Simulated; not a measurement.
# CsRe: which structure is lowest, part 3 of 4

Aim: relax 2 candidate structures of CsRe by the same steps and rank them by energy.

DFT PBE, scalar-relativistic, plane waves, PAW. The steps go on from the part before.

## 7. A first look at the start (candidate B)

input.yaml

```yaml
crystal:
  lattice:
    - [3.9455260748, 0.0, 0.0]
    - [0.0, 3.9455260748, 0.0]
    - [0.0, 0.0, 3.9455260748]
  atoms:
    - { symbol: Cs, position: [0.0, 0.0, 0.0] }
    - { symbol: Re, position: [0.5, 0.5, 0.5] }
basis:
  ecutwfc: 420
kpoints:
  mp_grid: { grid: [4, 4, 4] }
hamiltonian:
  xc: pbe
scf:
  occupations: { method: gaussian, width: 0.1 }
  lower_state_search: "off"
output:
  forces: true
  stress: true
  eigenvalues: true
```

Launch:

```bash
dft run input.yaml --threads 1 --pin off --max-ram 2560MiB --backend cpu --events-out ev --progress --plain --runs-dir out
```

The log of the run (excerpt; [...] marks lines left out):

```text
Warning: RAYON_NUM_THREADS=1 ignored (pool sized by the plan → 1); use --threads N
[...]
Pseudopotentials: kind: paw
Pseudopotential: Cs, paw, valence charge 9, recommended cutoff 420 eV (normal), Cs.paw
Pseudopotential: Re, paw, valence charge 15, recommended cutoff 420 eV (normal), Re.paw
Functional definition: PBE
[...]
Crystal: 2 atoms, lattice volume = 61.421 Å³
[...]
  atom   2  Re     0.00000000    -0.00000000     0.00000000
[...]
--- Stress (GPa, compression-positive) ---
       -3.929652       0.000000       0.000000
        0.000000      -3.929652       0.000000
        0.000000       0.000000      -3.929652
  P = ⅓ Tr σ = -3.9297 GPa (-39.297 kbar)
--- Band table (eV; the first three rows and the last of 10) ---
  k-point 0: bands = ["-69.2304", "-31.1102", "-31.1102", "-31.1102", "-11.2190", "2.4011", "2.4011", "2.4011", "6.7823", "8.5174", "8.5174", "10.1957", "10.1957", "10.1957", "15.1346", "15.1346"]
[...]
```

It took 0.94 s on 1 thread of Intel Xeon 6975P-C (Granite Rapids), shared host; peak memory 0.35 GiB.

The probe gives pressure -3.9 GPa, largest force 0.00 eV/Å, gap on this mesh none (metal). The gap decides the next run's mesh: 14×14×14 points.

## 8. Full relaxation (candidate B)

Edit input.yaml of step 7 so:

```diff
@@ -11,3 +11,3 @@
 kpoints:
-  mp_grid: { grid: [4, 4, 4] }
+  mp_grid: { grid: [14, 14, 14] }
 hamiltonian:
@@ -16,3 +16,2 @@
   occupations: { method: gaussian, width: 0.1 }
-  lower_state_search: "off"
 output:
@@ -21 +20,6 @@
   eigenvalues: true
+relax:
+  adjacent_minimum: "off"
+  f_tol: 0.01
+  max_steps: 80
+  cell: { stress_tol: 0.05 }
```

Launch:

```bash
dft run input.yaml --threads 1 --pin off --max-ram 2560MiB --backend cpu --events-out ev --progress --plain --runs-dir out
```

The log of the run:

```text
Warning: RAYON_NUM_THREADS=1 ignored (pool sized by the plan → 1); use --threads N
Engine: dft, x86_64-unknown-linux-gnu
Pseudopotentials: kind: paw
Pseudopotential: Cs, paw, valence charge 9, recommended cutoff 420 eV (normal), Cs.paw
Pseudopotential: Re, paw, valence charge 15, recommended cutoff 420 eV (normal), Re.paw
Functional definition: PBE
  parameter kappa = 0.804
  parameter beta = 0.06672455060314922
  exchange = pbe_x(kappa = kappa, mu = beta*pi^2/3)
  correlation = pbe_c(beta = beta)
Crystal: 2 atoms, lattice volume = 61.421 Å³
Basis set: ecut = 420 eV, 1213 PW (Γ), exchange–correlation on 54×54×54 points (8 copies of the dense FFT grid, shifted against one another)
Bands: 16, of which v1, the nominal top of the filled ones, is band 12 counted from 1 (11 counted from 0)
Symmetry: 48 space group operations
Space group: Pm-3m (ITA 221), of the structure as read, at distance tolerance 3.9e-5 Å
k-points: 120 of 2744
Non-local potential: Cs, projectors of the file, l = 0: 3, l = 1: 2, l = 2: 2, l = 3: 2
Non-local potential: Re, projectors of the file, l = 0: 3, l = 1: 2, l = 2: 2, l = 3: 1
PAW form: soft (Blöchl's): semilocal exchange-correlation on the pseudo side does not see the compensation charge
PAW one-centre angular grid: Cs, 194 points (default); XC on 64 Gauss nodes
PAW one-centre angular grid: Re, 590 points (default); XC on 64 Gauss nodes
Initial density: superposition of atomic densities (neutral atoms: chi_scale 0, normalization atom), corrected by the library's trained network
Initial wavefunctions: pseudopotential atomic-orbital guess
Functional: x = pbe(κ = 0.804, μ = 0.2195149727645171), c = pbe(β = 0.06672455060314922)
SCF iter   1: F=—  HF=-16531.885960 eV  |F-HF|=—  |Δ(HF+E_count)|=         —  Δρ=2.57e-3  dr2=1.59e-3  ethr=1.77e-3  ⟨swp⟩=5.1  Hψ=9999  notcnv=0
preconditioner: auto → Kerker (q_TF=auto, 2.333 Å⁻¹)  [metal: Δε(μ)=0.002 eV  Ē_g=5.961 eV  σ=0.100 eV  W_gap=0.01  n_scr=18 (ndim 8)  ℏωp=17.7 eV  f_vac=0.000  D(μ)=8.96/eV (n_scr^D=146)]
SCF iter   2: F=—  HF=-16531.887178 eV  |F-HF|=—  |Δ(HF+E_count)|=   1.22e-3  Δρ=1.42e-3  dr2=5.15e-4  ethr=6.63e-6  ⟨swp⟩=2.5  Hψ=4017  notcnv=0
SCF iter   3: F=—  HF=-16531.887527 eV  |F-HF|=—  |Δ(HF+E_count)|=   3.49e-4  Δρ=2.62e-4  dr2=3.52e-5  ethr=2.15e-6  ⟨swp⟩=2.0  Hψ=2771  notcnv=0
SCF iter   4: F=—  HF=-16531.887498 eV  |F-HF|=—  |Δ(HF+E_count)|=   2.91e-5  Δρ=7.56e-5  dr2=3.06e-6  ethr=1.47e-7  ⟨swp⟩=1.5  Hψ=2375  notcnv=0
SCF iter   5: F=—  HF=-16531.887499 eV  |F-HF|=—  |Δ(HF+E_count)|=   7.57e-7  Δρ=1.11e-5  dr2=1.04e-7  ethr=1.28e-8  ⟨swp⟩=2.0  Hψ=2773  notcnv=0
SCF iter   6: F=-16531.887499 eV  HF=-16531.887499 eV  |F-HF|=1.54e-9  |Δ(HF+E_count)|=   1.12e-8  Δρ=1.99e-6  dr2=4.34e-9  ethr=4.17e-10  ⟨swp⟩=4.0  Hψ=6020  notcnv=0
SCF 1 converged in 6 iterations: F = -16531.887499 eV  dr2 = 4.34e-9
relax step   1: F+E_penalty+E_count = -16531.88749867 eV  Δ(F+E_penalty+E_count) = +0.000e0 eV  max|allowed force component| = 2.644e-29 eV/Å  Δτ_max = 0.0000 Å  P = -3.578 GPa  Ω = 61.421 Å³  (6 SCF iters, dr2 threshold 1.00e-7 eV, accepted)
Crystal: 2 atoms, lattice volume = 56.210 Å³
Basis set: ecut = 420 eV, 1045 PW (Γ), exchange–correlation on 54×54×54 points (8 copies of the dense FFT grid, shifted against one another)
Initial density: handed on by an earlier stage of this run
Initial wavefunctions: those handed on with the density
iter 1 solved again at ethr=5.67e-5 eV; its pass at ethr=3.10e-3 eV (dr2=1.36e-2 eV) is discarded
SCF iter   1: F=—  HF=-16532.002823 eV  |F-HF|=—  |Δ(HF+E_count)|=         —  Δρ=3.98e-3  dr2=1.41e-2  ethr=5.67e-5  ⟨swp⟩=1.5  Hψ=11921  notcnv=0
preconditioner: auto → Kerker (q_TF=auto, 2.368 Å⁻¹)  [metal: Δε(μ)=0.004 eV  Ē_g=6.182 eV  σ=0.100 eV  W_gap=0.02  n_scr=18 (ndim 8)  ℏωp=18.5 eV  f_vac=0.000  D(μ)=7.01/eV (n_scr^D=92)]
SCF iter   2: F=—  HF=-16531.999574 eV  |F-HF|=—  |Δ(HF+E_count)|=   3.25e-3  Δρ=2.46e-3  dr2=6.12e-3  ethr=5.67e-5  ⟨swp⟩=1.0  Hψ=1920  notcnv=0
SCF iter   3: F=—  HF=-16531.997278 eV  |F-HF|=—  |Δ(HF+E_count)|=   2.30e-3  Δρ=4.49e-4  dr2=1.05e-4  ethr=2.55e-5  ⟨swp⟩=2.2  Hψ=2736  notcnv=0
SCF iter   4: F=—  HF=-16531.997256 eV  |F-HF|=—  |Δ(HF+E_count)|=   2.23e-5  Δρ=9.59e-5  dr2=6.44e-6  ethr=4.39e-7  ⟨swp⟩=2.1  Hψ=2949  notcnv=0
SCF iter   5: F=—  HF=-16531.997255 eV  |F-HF|=—  |Δ(HF+E_count)|=   7.49e-7  Δρ=3.11e-5  dr2=4.89e-7  ethr=2.69e-8  ⟨swp⟩=2.3  Hψ=3128  notcnv=0
SCF iter   6: F=-16531.997255 eV  HF=-16531.997255 eV  |F-HF|=2.96e-9  |Δ(HF+E_count)|=   5.11e-8  Δρ=4.39e-6  dr2=1.02e-8  ethr=8.33e-10  ⟨swp⟩=5.0  Hψ=8264  notcnv=0
SCF 2 converged in 6 iterations: F = -16531.997255 eV  dr2 = 1.02e-8
relax step   2: F+E_penalty+E_count = -16531.99725473 eV  Δ(F+E_penalty+E_count) = -1.098e-1 eV  max|allowed force component| = 1.054e-29 eV/Å  Δτ_max = 0.0000 Å  P = -3.002 GPa  Ω = 56.210 Å³  energy of the carried Pulay correction = +9.655e-4 eV  (6 SCF iters, dr2 threshold 2.00e-7 eV, accepted)
Crystal: 2 atoms, lattice volume = 48.161 Å³
Basis set: ecut = 420 eV, 925 PW (Γ), exchange–correlation on 54×54×54 points (8 copies of the dense FFT grid, shifted against one another)
iter 1 solved again at ethr=3.34e-4 eV; its pass at ethr=3.10e-3 eV (dr2=8.02e-2 eV) is discarded
SCF iter   1: F=—  HF=-16532.111697 eV  |F-HF|=—  |Δ(HF+E_count)|=         —  Δρ=9.38e-3  dr2=8.05e-2  ethr=3.34e-4  ⟨swp⟩=1.1  Hψ=12225  notcnv=0
preconditioner: auto → none  [metal: Δε(μ)=0.013 eV  Ē_g=6.724 eV  σ=0.100 eV  W_gap=0.07  n_scr=6 (ndim 8)  ℏωp=20.0 eV  f_vac=0.000  D(μ)=4.68/eV (n_scr^D=56)]
SCF iter   2: F=—  HF=-16532.087533 eV  |F-HF|=—  |Δ(HF+E_count)|=   2.42e-2  Δρ=3.37e-3  dr2=1.01e-2  ethr=3.34e-4  ⟨swp⟩=2.6  Hψ=3068  notcnv=0
SCF iter   3: F=—  HF=-16532.084654 eV  |F-HF|=—  |Δ(HF+E_count)|=   2.88e-3  Δρ=4.75e-4  dr2=8.22e-5  ethr=4.23e-5  ⟨swp⟩=2.1  Hψ=3206  notcnv=0
SCF iter   4: F=—  HF=-16532.084639 eV  |F-HF|=—  |Δ(HF+E_count)|=   1.48e-5  Δρ=6.51e-5  dr2=7.41e-7  ethr=3.43e-7  ⟨swp⟩=2.2  Hψ=3095  notcnv=0
iter 5 did not close the SCF: its close was put off for the readings that it lacked (scf_convergence_deferred on its scf_iter line)
SCF iter   5: F=-16532.084639 eV  HF=-16532.084639 eV  |F-HF|=3.87e-8  |Δ(HF+E_count)|=   6.50e-7  Δρ=1.11e-5  dr2=7.21e-8  ethr=3.09e-9  ⟨swp⟩=2.1  Hψ=3022  notcnv=0
SCF iter   6: F=-16532.084639 eV  HF=-16532.084639 eV  |F-HF|=1.27e-10  |Δ(HF+E_count)|=   5.62e-9  Δρ=8.57e-7  dr2=1.75e-10  ethr=3.00e-10  ⟨swp⟩=2.0  Hψ=6213  notcnv=0
SCF 3 converged in 6 iterations: F = -16532.084639 eV  dr2 = 1.75e-10
relax step   3: F+E_penalty+E_count = -16532.08463949 eV  Δ(F+E_penalty+E_count) = -8.738e-2 eV  max|allowed force component| = 4.240e-30 eV/Å  Δτ_max = 0.0000 Å  P = +0.409 GPa  Ω = 48.161 Å³  energy of the carried Pulay correction = +2.638e-3 eV  (6 SCF iters, dr2 threshold 2.00e-7 eV, accepted)
Crystal: 2 atoms, lattice volume = 49.001 Å³
Basis set: ecut = 420 eV, 949 PW (Γ), exchange–correlation on 54×54×54 points (8 copies of the dense FFT grid, shifted against one another)
iter 1 solved again at ethr=6.91e-6 eV; its pass at ethr=3.10e-3 eV (dr2=1.66e-3 eV) is discarded
SCF iter   1: F=—  HF=-16532.085401 eV  |F-HF|=—  |Δ(HF+E_count)|=         —  Δρ=1.26e-3  dr2=1.60e-3  ethr=6.91e-6  ⟨swp⟩=1.9  Hψ=11704  notcnv=0
preconditioner: auto → none  [metal: Δε(μ)=0.002 eV  Ē_g=6.725 eV  σ=0.100 eV  W_gap=0.01  n_scr=6 (ndim 8)  ℏωp=19.8 eV  f_vac=0.000  D(μ)=4.93/eV (n_scr^D=80)]
SCF iter   2: F=—  HF=-16532.084960 eV  |F-HF|=—  |Δ(HF+E_count)|=   4.41e-4  Δρ=4.63e-4  dr2=2.14e-4  ethr=6.68e-6  ⟨swp⟩=2.0  Hψ=2838  notcnv=0
SCF iter   3: F=—  HF=-16532.084902 eV  |F-HF|=—  |Δ(HF+E_count)|=   5.74e-5  Δρ=6.30e-5  dr2=1.56e-6  ethr=8.91e-7  ⟨swp⟩=2.4  Hψ=2748  notcnv=0
SCF iter   4: F=—  HF=-16532.084897 eV  |F-HF|=—  |Δ(HF+E_count)|=   4.97e-6  Δρ=6.84e-6  dr2=8.53e-9  ethr=6.51e-9  ⟨swp⟩=2.0  Hψ=2845  notcnv=0
iter 5 did not close the SCF: its close was put off for the readings that it lacked (scf_convergence_deferred on its scf_iter line)
SCF iter   5: F=-16532.084897 eV  HF=-16532.084897 eV  |F-HF|=5.17e-10  |Δ(HF+E_count)|=   7.79e-9  Δρ=1.33e-6  dr2=9.73e-10  ethr=3.55e-11  ⟨swp⟩=2.1  Hψ=3040  notcnv=0
SCF iter   6: F=-16532.084897 eV  HF=-16532.084897 eV  |F-HF|=7.28e-12  |Δ(HF+E_count)|=  1.24e-10  Δρ=1.47e-7  dr2=4.93e-12  ethr=4.05e-12  ⟨swp⟩=1.5  Hψ=4886  notcnv=0
SCF 4 converged in 6 iterations: F = -16532.084897 eV  dr2 = 4.93e-12
relax step   4: F+E_penalty+E_count = -16532.08489745 eV  Δ(F+E_penalty+E_count) = -2.580e-4 eV  max|allowed force component| = 1.433e-29 eV/Å  Δτ_max = 0.0000 Å  P = -0.224 GPa  Ω = 49.001 Å³  energy of the carried Pulay correction = +2.452e-3 eV  (6 SCF iters, dr2 threshold 2.00e-7 eV, accepted)
Crystal: 2 atoms, lattice volume = 48.701 Å³
iter 1 solved again at ethr=8.12e-7 eV; its pass at ethr=3.10e-3 eV (dr2=1.95e-4 eV) is discarded
SCF iter   1: F=—  HF=-16532.085247 eV  |F-HF|=—  |Δ(HF+E_count)|=         —  Δρ=4.42e-4  dr2=1.95e-4  ethr=8.12e-7  ⟨swp⟩=2.0  Hψ=11162  notcnv=0
preconditioner: auto → none  [metal: Δε(μ)=0.001 eV  Ē_g=6.738 eV  σ=0.100 eV  W_gap=0.00  n_scr=6 (ndim 8)  ℏωp=19.9 eV  f_vac=0.000  D(μ)=4.85/eV (n_scr^D=80)]
SCF iter   2: F=—  HF=-16532.085193 eV  |F-HF|=—  |Δ(HF+E_count)|=   5.39e-5  Δρ=1.62e-4  dr2=2.58e-5  ethr=8.12e-7  ⟨swp⟩=2.1  Hψ=2821  notcnv=0
SCF iter   3: F=—  HF=-16532.085183 eV  |F-HF|=—  |Δ(HF+E_count)|=   9.55e-6  Δρ=2.23e-5  dr2=2.06e-7  ethr=1.07e-7  ⟨swp⟩=2.4  Hψ=2749  notcnv=0
iter 4 did not close the SCF: its close was put off for the readings that it lacked (scf_convergence_deferred on its scf_iter line)
SCF iter   4: F=-16532.085183 eV  HF=-16532.085183 eV  |F-HF|=9.53e-10  |Δ(HF+E_count)|=   3.94e-8  Δρ=3.01e-6  dr2=1.57e-9  ethr=8.59e-10  ⟨swp⟩=2.0  Hψ=2833  notcnv=0
iter 5 did not close the SCF: its close was put off for the readings that it lacked (scf_convergence_deferred on its scf_iter line)
SCF iter   5: F=-16532.085183 eV  HF=-16532.085183 eV  |F-HF|=8.00e-11  |Δ(HF+E_count)|=   1.22e-9  Δρ=5.45e-7  dr2=1.57e-10  ethr=6.55e-12  ⟨swp⟩=2.0  Hψ=3017  notcnv=0
SCF iter   6: F=-16532.085183 eV  HF=-16532.085183 eV  |F-HF|=0.00e0  |Δ(HF+E_count)|=  1.82e-11  Δρ=5.45e-8  dr2=6.70e-13  ethr=1.00e-12  ⟨swp⟩=1.0  Hψ=4659  notcnv=0
SCF 5 converged in 6 iterations: F = -16532.085183 eV  dr2 = 6.70e-13
relax step   5: F+E_penalty+E_count = -16532.08518318 eV  Δ(F+E_penalty+E_count) = -2.857e-4 eV  max|allowed force component| = 4.247e-29 eV/Å  Δτ_max = 0.0000 Å  P = -0.008 GPa  Ω = 48.701 Å³  energy of the carried Pulay correction = +2.518e-3 eV  (6 SCF iters, dr2 threshold 1.25e-7 eV, accepted)
Basis set: ecut = 420 eV, 949 PW (Γ), exchange–correlation on 50×50×50 points (8 copies of the dense FFT grid, shifted against one another)
Initial wavefunctions: pseudopotential atomic-orbital guess (no wavefunctions were taken with the density)
iter 1 solved again at ethr=3.45e-7 eV; its pass at ethr=3.10e-3 eV (dr2=8.28e-5 eV) is discarded
SCF iter   1: F=—  HF=-16532.083191 eV  |F-HF|=—  |Δ(HF+E_count)|=         —  Δρ=4.21e-4  dr2=1.07e-5  ethr=3.45e-7  ⟨swp⟩=3.0  Hψ=14824  notcnv=0
preconditioner: auto → none  [metal: Δε(μ)=0.004 eV  Ē_g=6.742 eV  σ=0.100 eV  W_gap=0.02  n_scr=6 (ndim 8)  ℏωp=19.9 eV  f_vac=0.000  D(μ)=4.85/eV (n_scr^D=80)]
SCF iter   2: F=—  HF=-16532.083149 eV  |F-HF|=—  |Δ(HF+E_count)|=   4.22e-5  Δρ=1.98e-4  dr2=2.10e-6  ethr=4.48e-8  ⟨swp⟩=2.6  Hψ=2831  notcnv=0
SCF iter   3: F=—  HF=-16532.083149 eV  |F-HF|=—  |Δ(HF+E_count)|=   5.88e-7  Δρ=1.69e-5  dr2=5.85e-8  ethr=8.76e-9  ⟨swp⟩=2.6  Hψ=3264  notcnv=0
SCF iter   4: F=—  HF=-16532.083149 eV  |F-HF|=—  |Δ(HF+E_count)|=   2.04e-8  Δρ=3.98e-6  dr2=3.57e-9  ethr=2.44e-10  ⟨swp⟩=2.2  Hψ=2579  notcnv=0
SCF iter   5: F=—  HF=-16532.083149 eV  |F-HF|=—  |Δ(HF+E_count)|=  7.60e-10  Δρ=3.75e-7  dr2=3.25e-11  ethr=1.49e-11  ⟨swp⟩=2.0  Hψ=2383  notcnv=0
SCF iter   6: F=-16532.083149 eV  HF=-16532.083149 eV  |F-HF|=7.28e-12  |Δ(HF+E_count)|=    0.00e0  Δρ=3.96e-8  dr2=7.52e-13  ethr=1.00e-12  ⟨swp⟩=5.0  Hψ=7755  notcnv=0
SCF 6 converged in 6 iterations: F = -16532.083149 eV  dr2 = 7.52e-13
relax step   6: F+E_penalty+E_count = -16532.08314946 eV  Δ(F+E_penalty+E_count) = +2.034e-3 eV  max|allowed force component| = 1.828e-29 eV/Å  Δτ_max = 0.0000 Å  P = -0.030 GPa  Ω = 48.701 Å³  stress off target by 3.02e-2 GPa  SCF on the basis re-selected at this cell (its energy is not comparable with the rows above)  (6 SCF iters)
basis re-selected at this cell: Δ(F+E_penalty+E_count) = +2.034e-3 eV, ΔP = -0.022 GPa vs the last step (what re-selecting the basis moved, of the pressure what is left beyond the Pulay correction that the steps carried, after the strain that the cell walked since its last selection, with what the two solves' SCF thresholds leave and, on support functions, any second-order correction that the steps lacked; it is no measure of the basis error at this ecutwfc). The dense FFT grid was sized anew with the basis: this SCF ran on 25×25×25 points, the steps before it on 27×27×27, so part of this shift can come from that change (see relax.cell in the input reference). This SCF's stress stands 3.02e-2 GPa from its target on what of the cell is left free (relax.cell.stress_tol is 5.00e-2 GPa) and its largest allowed force component is 1.83e-29 eV/Å (relax.f_tol is 1.00e-2 eV/Å): within both
SCF converged after 6 iterations
Free energy (F): -16532.083149 eV
Harris-Foulkes:  -16532.083149 eV  (|F-HF|=7.28e-12)
Internal energy: -16532.058889 eV  (E = F + TS)
E sigma→0 (E₀):  -16532.071019 eV
Entropy (-TS):   -0.024261 eV (-12.130 meV/atom)
Fermi energy:    13.944247 eV
--- Per-component energies (eV) ---
  E_band       = -179.210020
  E_kinetic    = 681.726258
  E_local      = -1364.007800  (includes V_loc(G=0)·N_el)
  E_nonlocal   = 87.092844
  E_hartree    = 504.184856
  E_xc         = -574.768007
  E_vxc        = -426.699427  (∫ρ·V_xc dr)
  E_paw        = -13727.665388  (= ΣΔE_a)
  E_vpaw       = -165.691503  (= ΣTr[D̂ρ^β])
  E_aug_tail   = -0.000084  (compensation charges beyond the density's cutoff)
  E_ewald      = -2138.621568
  E_smearing   = -0.024261  (= −TS)
  E_closure    = 0.000000  (closes the sum)
  Σ components = -16532.083149   (vs F -16532.083149, Δ=0.00e0)
--- Forces (eV/Å), atoms counted from 1 ---
  atom   1  Cs    -0.00000000    -0.00000000    -0.00000000
  atom   2  Re     0.00000000     0.00000000     0.00000000
  max |Σ_I F_I| component: 3.08e-29 eV/Å
--- Stress (GPa, compression-positive) ---
       -0.030189       0.000000      -0.000000
        0.000000      -0.030189      -0.000000
       -0.000000      -0.000000      -0.030189
  P = ⅓ Tr σ = -0.0302 GPa (-0.302 kbar)
--- Band table (eV; the first three rows and the last of 120) ---
  k-point 0: bands = ["-65.5234", "-27.4308", "-27.4308", "-27.4308", "-8.1131", "5.9722", "5.9722", "5.9722", "10.4708", "11.2752", "11.2752", "13.7974", "13.7974", "13.7974", "19.1847", "19.1847"]
  k-point 1: bands = ["-65.5233", "-27.4323", "-27.4307", "-27.4307", "-8.0974", "5.7591", "5.9731", "5.9731", "10.6629", "11.3047", "11.4131", "13.8073", "13.8087", "13.8087", "19.0444", "19.2635"]
  k-point 2: bands = ["-65.5233", "-27.4366", "-27.4303", "-27.4303", "-8.0529", "5.2456", "5.9755", "5.9755", "11.1050", "11.3903", "11.8231", "13.8354", "13.8449", "13.8449", "18.6737", "19.4444"]
  k-point 119: bands = ["-65.5217", "-27.4546", "-27.4546", "-27.4546", "-7.2800", "4.1658", "4.1658", "4.1658", "14.1954", "14.1954", "14.1954", "14.6078", "14.6078", "14.6078", "14.9839", "14.9839"]
--- Relaxed structure (5 steps of the walk, 5 accepted, 1 SCFs on fresh bases) ---
  F+E_penalty+E_count = -16532.08314946 eV   max|allowed force component| = 1.828e-29 eV/Å   (the final SCF, on the basis selected at the relaxed cell)
  cell:  # Å, volume = 48.7007 Å³
    - [3.651840591733763, 5.296307347064899e-34, 1.79753461476142e-33]
    - [1.813584030964647e-33, 3.651840591733763, 1.6049416203226965e-35]
    - [1.79753461476142e-33, 1.6049416203226965e-35, 3.651840591733763]
  atoms:
    - { symbol: Cs, position: [1.6271002547574846e-35, -4.067750637031059e-36, -4.06775063683868e-36] }
    - { symbol: Re, position: [0.4999999999999999, 0.4999999999999999, 0.4999999999999999] }
```

It took 20 s on 1 thread of Intel Xeon 6975P-C (Granite Rapids), shared host; peak memory 0.49 GiB.

Relaxation path:

| step | E - E(step 1) (eV/cell) | largest force component (eV/Å) | pressure (GPa) | volume (Å³) |
| --- | --- | --- | --- | --- |
| 1 | 0.0000 | 0.0000 | -3.58 | 61.42 |
| 2 | -0.1098 | 0.0000 | -3.00 | 56.21 |
| 3 | -0.1971 | 0.0000 | 0.41 | 48.16 |
| 4 | -0.1974 | 0.0000 | -0.22 | 49.00 |
| 5 | -0.1977 | 0.0000 | -0.01 | 48.70 |
| 6 | -0.1956 | 0.0000 | -0.03 | 48.70 |

Step 1 is the start. Step 6 repeats the geometry before it on a plane-wave basis chosen anew for that cell, so its energy need not be comparable with the rows above.

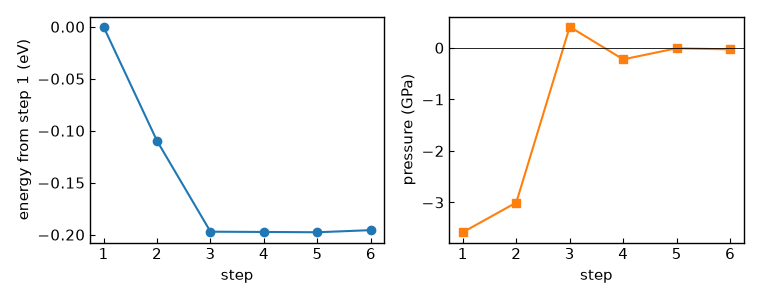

Energy and pressure along the relaxation.

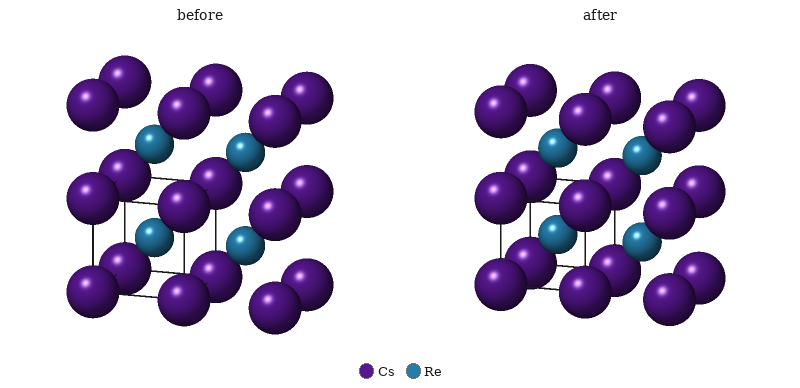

Before and after, at one scale.

|  | before | after | change |
| --- | --- | --- | --- |
| a (Å) | 3.946 | 3.652 | -7.4 % |
| b (Å) | 3.946 | 3.652 | -7.4 % |
| c (Å) | 3.946 | 3.652 | -7.4 % |
| volume (Å³/atom) | 30.71 | 24.35 | -20.7 % |
| shortest distance (Å) | 3.417 | 3.163 | -7.4 % |
| space group (0.01 Å) | Pm-3m | Pm-3m | same |

The run keeps the 48 symmetry operations of the start, so it could not have lowered the symmetry.

(Continued in part 4 of 4.)
